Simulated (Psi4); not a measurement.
## Excited-state calculation, with input and output: BH₂F

The run: excited-state calculation of BH₂F. Method and program: TDA (CAM-B3LYP)/cc-pVDZ-F12, RKS (Psi4 1.11).

The geometry comes from this level: PBE0-D4/def2-TZVP.

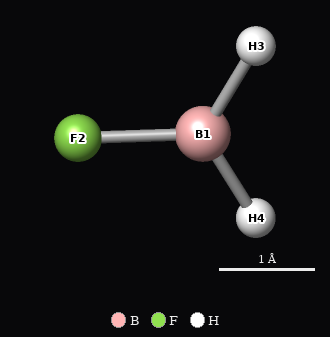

Fig. 1: The structure (ball-and-stick view, seen at a tilt; atoms are numbered from 1 in the order of the input). Bond lengths as drawn: B–F 1.32 Å and B–H 1.20 Å.

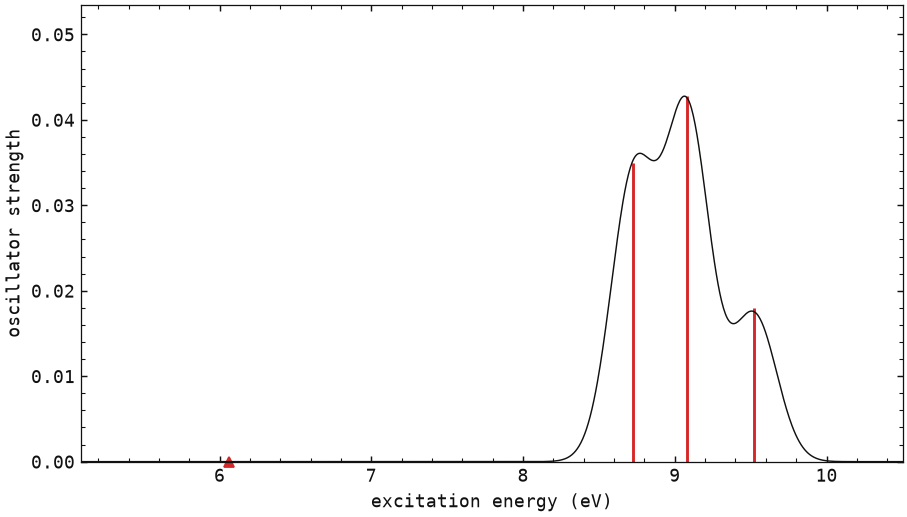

Fig. 2: Computed excitations as sticks (degenerate states added up, dark ones marked on the axis), with a Gaussian envelope of 0.35 eV full width at half maximum, scaled to the tallest. Of the 4 states the lowest lies at 6.07 eV (f = 0.000); the strongest line is at 9.08 eV, or 136 nm (f = 0.043).

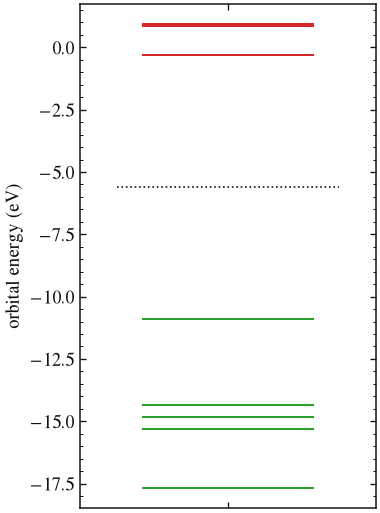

Fig. 3: Orbital energies near the frontier; the dotted line parts filled from empty levels, and levels within 0.02 eV of each other stand side by side. Highest filled −10.89 eV, lowest empty −0.29 eV, 10.60 eV apart.

These pictures come from the run below.

Input (bfh2.dat):
```python
memory 1600 mb

molecule {
  B     -0.027300    -0.004000    -0.030800
  F      1.061200    -0.296700     0.649900
  H     -1.012500    -0.649100     0.186200
  H      0.034200     0.889600    -0.825600
  symmetry c1
}

set basis cc-pVDZ-F12
set reference rks
set puream true
set scf_type pk
set dft_radial_points 99
set dft_spherical_points 590
set save_jk true

from psi4.driver.procrouting.response.scf_response import tdscf_excitations
E, wfn = energy("cam-b3lyp", return_wfn=True)
states = tdscf_excitations(wfn, states=4, tda=True)
```

Command:
```bash
psi4 -n 1 bfh2.dat bfh2.out
```

What the program printed:
```
Psi4 1.11 release

   => Loading Basis Set <=

    Name: CC-PVDZ-F12
    Role: ORBITAL
    Keyword: BASIS

         ---------------------------------------------------------
                                   SCF
                              RKS Reference
                        1 Threads,   1525 MiB Core
         ---------------------------------------------------------

  ==> Geometry <==

    Molecular point group: c1
    Full point group: C1

    Geometry (in Angstrom), charge = 0, multiplicity = 1:

       Center              X                  Y                   Z               Mass
    ------------   -----------------  -----------------  -----------------  -----------------
         B           -0.616700893711     0.165828580121    -0.385652607162    11.009305360000
         F            0.471799106289    -0.126871419879     0.295047392838    18.998403162730
         H           -1.601900893711    -0.479271419879    -0.168652607162     1.007825032230
         H           -0.555200893711     1.059428580121    -1.180452607162     1.007825032230

  Running in c1 symmetry.

  Rotational constants: A =      7.45578  B =      1.07051  C =      0.93610 [cm^-1]
  Rotational constants: A = 223518.73916  B =  32093.00117  C =  28063.60596 [MHz]
  Nuclear repulsion =   27.175758468175218

  Charge       = 0
  Multiplicity = 1
  Electrons    = 16
  Nalpha       = 8
  Nbeta        = 8

  ==> Algorithm <==

  SCF Algorithm Type is PK.
  DIIS enabled.
  MOM disabled.
  Fractional occupation disabled.
  Guess Type is SAD.
  Energy threshold   = 1.00e-06
  Density threshold  = 1.00e-06
  Integral threshold = 1.00e-12

  ==> Primary Basis <==

  Basis Set: CC-PVDZ-F12
    Blend: CC-PVDZ-F12
    Number of shells: 34
    Number of basis functions: 78
    Number of Cartesian functions: 82
    Spherical Harmonics?: true
    Max angular momentum: 2

  ==> DFT Potential <==

   => LibXC <=

    Version 7.1.2

   => Composite Functional: CAM-B3LYP <=

    CAM-B3LYP Hyb-GGA Exchange-Correlation Functional

    Deriv               =              1
    GGA                 =           TRUE
    Meta                =          FALSE

    Exchange Hybrid     =           TRUE
    MP2 Hybrid          =          FALSE

   => Exchange Functionals <=

    0.3500         Becke 88 [omega = 0.3300]
    0.4600   Short-range recipe for B88 functional - erf [omega = 0.3300]

   => Exact (HF) Exchange <=

    0.4600            HF,LR [omega = 0.3300]
    0.1900               HF

   => Correlation Functionals <=

    0.1900   Vosko, Wilk & Nusair (VWN5)
    0.8100   Lee, Yang & Parr

   => LibXC Density Thresholds  <==

    XC_HYB_GGA_XC_CAM_B3LYP:  1.00E-14

   => Molecular Quadrature <=

    Radial Scheme          =       TREUTLER
    Pruning Scheme         =           NONE
    Nuclear Scheme         =       TREUTLER

    Blocking Scheme        =         OCTREE
    BS radius alpha        =              1
    Pruning alpha          =              1
    Radial Points          =             99
    Spherical Points       =            590
    Total Points           =         227702
    Total Blocks           =           1674
    Max Points             =            256
    Max Functions          =             78
    Weights Tolerance      =       1.00E-15

  ==> Integral Setup <==

  Using in-core PK algorithm.
   Calculation information:
      Number of atoms:                   4
      Number of AO shells:              34
      Number of primitives:             68
      Number of atomic orbitals:        82
      Number of basis functions:        78

      Integral cutoff                 1.00e-12
      Number of threads:                 1

  Performing in-core PK
  Using 14243463 doubles for integral storage.
  We computed 177270 shell quartets total.
  Whereas there are 177310 unique shell quartets.

  Computing range-separated integrals for PK
  We computed 177270 wK shell quartets total.
  Whereas there are 177310 wK unique shell quartets.

  ==> DiskJK: Disk-Based J/K Matrices <==

    J tasked:                  Yes
    K tasked:                  Yes
    wK tasked:                 Yes
    Omega:               3.300E-01
    Memory [MiB]:              673
    Schwarz Cutoff:          1E-12

  Cached 100.0% of DFT collocation blocks in 0.459 [GiB].

  Minimum eigenvalue in the overlap matrix is 1.1025038009E-03.
  Reciprocal condition number of the overlap matrix is 1.7109291838E-04.
    Using symmetric orthogonalization.

  ==> Pre-Iterations <==

  SCF Guess: Superposition of Atomic Densities via on-the-fly atomic UHF (no occupation information).

   -------------------------
    Irrep   Nso     Nmo
   -------------------------
     A         78      78
   -------------------------
    Total      78      78
   -------------------------

  ==> Iterations <==

                        Total Energy        Delta E     RMS |[F,P]|

   @RKS iter SAD:  -125.26853220199244   -1.25269e+02   0.00000e+00
   @RKS iter   1:  -125.89382484565377   -6.25293e-01   4.52327e-03 DIIS/ADIIS
   @RKS iter   2:  -125.88787972693771    5.94512e-03   5.39614e-03 DIIS/ADIIS
   @RKS iter   3:  -125.93311280732294   -4.52331e-02   5.31830e-04 DIIS/ADIIS
   @RKS iter   4:  -125.93377132777002   -6.58520e-04   7.60625e-05 DIIS
   @RKS iter   5:  -125.93378468392034   -1.33562e-05   9.94527e-06 DIIS
   @RKS iter   6:  -125.93378500279229   -3.18872e-07   1.40090e-06 DIIS
   @RKS iter   7:  -125.93378501131926   -8.52697e-09   3.51380e-07 DIIS
  Energy and wave function converged.

  ==> Post-Iterations <==

   Electrons on quadrature grid:
      Ntotal   =   16.0000000130 ; deviation = 1.301e-08

    Orbital Energies [Eh]
    ---------------------

    Doubly Occupied:

       1A    -24.778666     2A     -6.888050     3A     -1.311155
       4A     -0.649705     5A     -0.562570     6A     -0.544937
       7A     -0.527006     8A     -0.400023

    Virtual:

       9A     -0.010686    10A      0.031894    11A      0.034012
      12A      0.037811    13A      0.054404    14A      0.147368
      15A      0.152626    16A      0.190334    17A      0.193112
      18A      0.196111    19A      0.239956    20A      0.280954
      21A      0.293343    22A      0.304340    23A      0.419243
      24A      0.452206    25A      0.463771    26A      0.476431
      27A      0.541619    28A      0.642944    29A      0.692007
      30A      0.730899    31A      0.807008    32A      0.842992
      33A      0.871770    34A      0.962859    35A      1.014227
      36A      1.019917    37A      1.036879    38A      1.157196
      39A      1.172517    40A      1.213844    41A      1.267786
      42A      1.330188    43A      1.332968    44A      1.586450
      45A      1.629470    46A      1.732968    47A      1.870978
      48A      2.013885    49A      2.203217    50A      2.245358
      51A      2.398398    52A      2.425103    53A      2.497219
      54A      2.697367    55A      2.870999    56A      2.933988
      57A      2.981593    58A      3.014362    59A      3.055606
      60A      3.084478    61A      3.569200    62A      3.597069
      63A      4.430728    64A      4.461180    65A      4.724964
      66A      5.320323    67A      5.388169    68A      5.495157
      69A      5.544156    70A      5.580653    71A      5.738891
      72A      5.978748    73A      6.252582    74A      6.833083
      75A     11.995149    76A     20.063365    77A     20.076722
      78A     20.436456

    Final Occupation by Irrep:
              A
    DOCC [     8 ]
    NA   [     8 ]
    NB   [     8 ]

  @RKS Final Energy:  -125.93378501131926

   => Energetics <=

    Nuclear Repulsion Energy =             27.1757584681752178
    One-Electron Energy =                -227.2406520195777375
    Two-Electron Energy =                  85.3037808225237910
    DFT Exchange-Correlation Energy =     -11.1726722824405371
    Empirical Dispersion Energy =           0.0000000000000000
    VV10 Nonlocal Energy =                  0.0000000000000000
    Total Energy =                       -125.9337850113192587

Computation Completed

Properties will be evaluated at   0.000000,   0.000000,   0.000000 [a0]

Properties computed using the SCF density matrix

 Multipole Moments:

 ------------------------------------------------------------------------------------
     Multipole            Electronic (a.u.)      Nuclear  (a.u.)        Total (a.u.)
 ------------------------------------------------------------------------------------

 L = 1.  Multiply by 2.5417464519 to convert [e a0] to [Debye]
 Dipole X            :          1.6140196           -1.8791707           -0.2651511
 Dipole Y            :         -0.4341863            0.5054210            0.0712347
 Dipole Z            :          1.0095603           -1.1752995           -0.1657393
 Magnitude           :                                                    0.3207008

 ------------------------------------------------------------------------------------

	total time  =          8 seconds =       0.13 minutes

******************************************************************************************
**********                               WARNING                                **********
**********       The names of excited state variables changed between 1.5       **********
**********     and 1.6. For a quick solution, remove the symmetry specifier     **********
**********   from the variable name. For full details, see 'Notes on Psivars'   **********
**********                        in the documentation.                         **********
******************************************************************************************

         ---------------------------------------------------------
                         TDSCF excitation energies
         ---------------------------------------------------------

  ==> Options <==

     Residual threshold  : 1.0000e-04
     Initial guess       : denominators
     Reference           : RHF
     Solver type         : TDA (Davidson)

  ==> Requested Excitations <==

      4 singlet states with A symmetry

  ==> Seeking the lowest 4 singlet states with A symmetry

                         Generalized Davidson Solver

  ==> Options <==

    Max number of iterations        = 60
    Eigenvector tolerance           = 1.0000e-04
    Max number of expansion vectors = 800

  => Iterations <=
                           Max[D[value]]     Max[|R|]   # vectors
  DavidsonSolver iter   1:   3.53114e-01  3.80834e-02     16
  DavidsonSolver iter   2:   2.98455e-03  1.51628e-02     20
  DavidsonSolver iter   3:   3.14603e-04  4.01322e-03     24
  DavidsonSolver iter   4:   1.33339e-05  1.16091e-03     28
  DavidsonSolver iter   5:   1.30549e-06  3.76689e-04     31
  DavidsonSolver iter   6:   1.09508e-07  9.07384e-05     32      Converged

******************************************************************************************
**********                               WARNING                                **********
**********  Length-gauge rotatory strengths are **NOT** gauge-origin invariant  **********
******************************************************************************************

                                    Excitation Energy         Total Energy        Oscillator Strength             Rotatory Strength
     #   Sym: GS->ES (Trans)        au              eV              au          au (length)    au (velocity)    au (length)    au (velocity)
    ---- -------------------- --------------- --------------- --------------- --------------- --------------- --------------- ---------------
     1        A->A (1 A)       0.22290         6.06551        -125.71088       0.0000          0.0000         -0.0000          0.0000
     2        A->A (1 A)       0.32071         8.72683        -125.61308       0.0350          0.0238          0.0000         -0.0000
     3        A->A (1 A)       0.33380         9.08322        -125.59998       0.0428          0.0518          0.0000          0.0000
     4        A->A (1 A)       0.35000         9.52408        -125.58378       0.0180          0.0179         -0.0000         -0.0000

Contributing excitations
Only contributions with abs(coeff) > 1.00e-01 will be printed:

Excited State    1 (1 A):   0.22290 au   204.41 nm f = 0.0000
  Sums of squares: Xssq =  1.000000e+00
      8a  ->   9a    -0.955793 (91.354%)
      8a  ->  13a    -0.282746 ( 7.995%)

Excited State    2 (1 A):   0.32071 au   142.07 nm f = 0.0350
  Sums of squares: Xssq =  1.000000e+00
      8a  ->  10a     0.437142 (19.109%)
      8a  ->  11a     0.873746 (76.343%)
      8a  ->  14a    -0.165159 ( 2.728%)

Excited State    3 (1 A):   0.33380 au   136.50 nm f = 0.0428
  Sums of squares: Xssq =  1.000000e+00
      8a  ->  10a    -0.846251 (71.614%)
      8a  ->  11a     0.464579 (21.583%)
      8a  ->  14a     0.241287 ( 5.822%)

Excited State    4 (1 A):   0.35000 au   130.18 nm f = 0.0180
  Sums of squares: Xssq =  1.000000e+00
      8a  ->  12a    -0.990010 (98.012%)

******************************************************************************************
**********                               WARNING                                **********
**********       The names of excited state variables changed between 1.5       **********
**********     and 1.6. For a quick solution, remove the symmetry specifier     **********
**********   from the variable name. For full details, see 'Notes on Psivars'   **********
**********                        in the documentation.                         **********
******************************************************************************************

    Psi4 run time: 0:00:29.08
```

Key numbers:

```tsv
quantity	value
outcome	converged
total energy	−125.933785 hartree
basis functions	78
HOMO	−10.89 eV
LUMO	−0.29 eV
dipole moment	0.82 D
lowest excitation	6.07 eV
hardware	1 thread of Intel Xeon @ 2.50GHz (Skylake/Cascade Lake), 176 GiB of memory available, shared host
wall time	31 s
peak memory	0.81 GiB
```
